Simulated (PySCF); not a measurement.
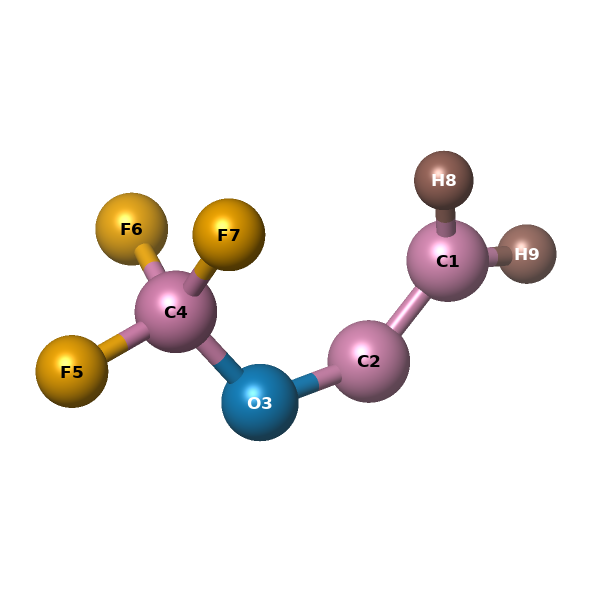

The species is neutral and a spin doublet. The geometry was computed by an optimisation with GFN2-xTB. No frequency run is at hand to confirm it as a minimum. Properties computed with UKS B3LYP, pcH-1 on C F H O, non-relativistic (PySCF 2.14.0).

Give the isotropic hyperfine couplings (Fermi-contact term alone) of C1, C2, O3, C4, F5, F6, F7, H8, H9.

| atom | isotope | a_iso (MHz) |
| --- | --- | --- |
| C1 | 13C | 46.0 |
| C2 | 13C | 523.9 |
| O3 | 17O | −142.1 |
| C4 | 13C | 56.4 |
| F5 | 19F | 9.4 |
| F6 | 19F | −2.4 |
| F7 | 19F | 29.8 |
| H8 | 1H | 155.9 |
| H9 | 1H | 72.9 |

The PySCF run behind this (9 atoms in its input) needed 32 s on one thread of Arm Neoverse V1, with a peak memory of 0.68 GiB. The host was shared, so the time is rough.
